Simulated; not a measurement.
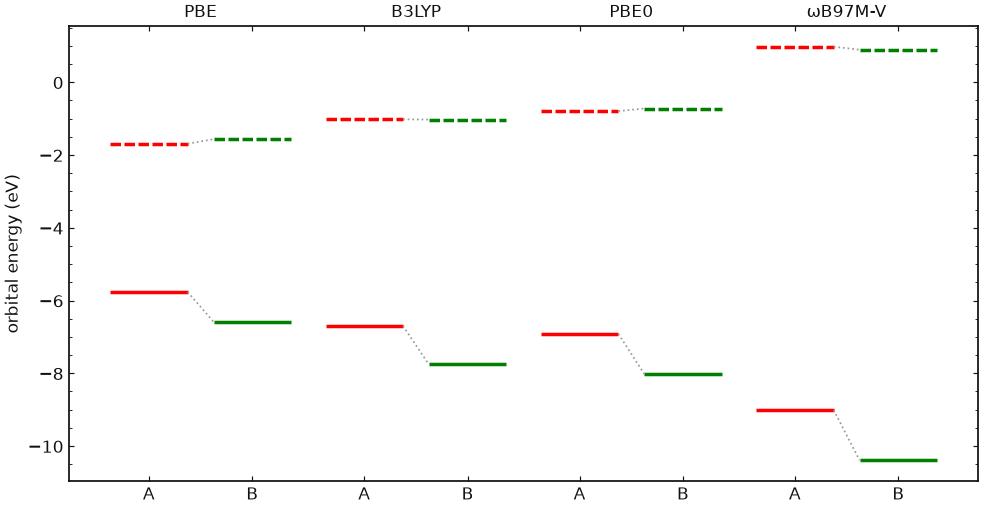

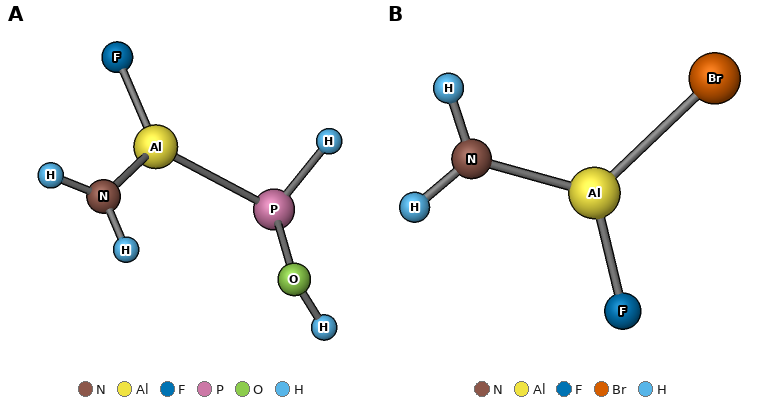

One change: A, AlPNH₄OF (SMILES [NH2][Al]([F])[PH]O, trivalent P–OH tautomer), becomes B, AlNH₂BrF (SMILES [NH2][Al]([F])[Br]). PH₂O (bound through P) on Al is replaced by Br. HOMO (solid) and LUMO (dashed) computed in def2-TZVPP at PBE0-D4/def2-TZVP geometries, both minima by their frequencies, gas phase. Empty levels above zero depend strongly on the basis.

### What does the change do to HOMO and LUMO?

PBE: the HOMO falls by 0.82 eV, the LUMO rises by 0.12 eV, and the separation goes from 4.08 to 5.02 eV. B3LYP: the HOMO falls by 1.06 eV, the LUMO hardly moves, and the separation goes from 5.68 to 6.73 eV. PBE0: the HOMO falls by 1.10 eV, the LUMO rises by 0.07 eV, and the separation goes from 6.12 to 7.29 eV. ωB97M-V: the HOMO falls by 1.38 eV, the LUMO falls by 0.08 eV, and the separation goes from 9.99 to 11.29 eV.

### Do the functionals agree on the effect?

Not on every direction; the HOMO shift lies between −1.38 and −0.82 eV and the LUMO shift between −0.08 and 0.12 eV, while the separations themselves differ by up to 6.3 eV between functionals.

Caveats: one conformer of each flexible molecule.
